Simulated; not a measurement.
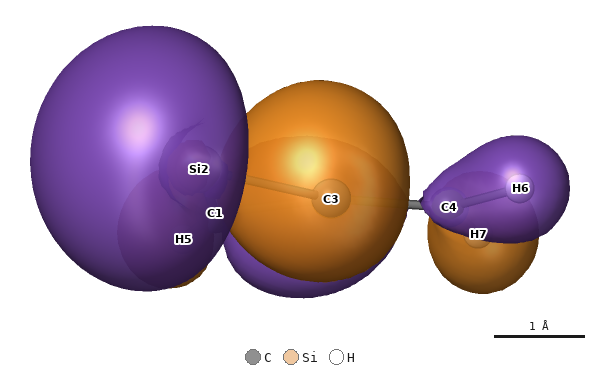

Figure. C3H3Si (charge −1). The HOMO−1 at ±0.1 Å⁻³ᐟ² (orange and purple are the two phases), seen from one side.

Geometry: PBE0-D4/def2-TZVPD.

These are results of RKS PBE0-D4/def2-TZVPPD, not measurements.

```
atom    x (Å)    y (Å)    z (Å)
   C   0.6297  -1.0224  -0.5151
  Si  -0.3447  -1.6095   0.8244
   C  -0.1757   0.0420  -0.0666
   C  -0.4495   1.3443  -0.3139
   H   1.3721  -1.1138  -1.3067
   H  -1.1815   1.8974   0.2704
   H   0.0542   1.8960  -1.1116
```

**What is the character of this orbital?**

By Hirshfeld shares it lies mainly on Si2 (about 45 %), C3 (about 30 %) and C1 (about 10 %); it is symmetric in the molecular plane (an in-plane orbital: σ, lone-pair or in-plane π type). Its energy is −1.17 eV.

The PBE0-D4/def2-TZVPPD run behind this (7 atoms in its input) took 1.8 s (wall time) on 2 threads of Intel Xeon 6975P-C. The host was shared, and the program was a development build.
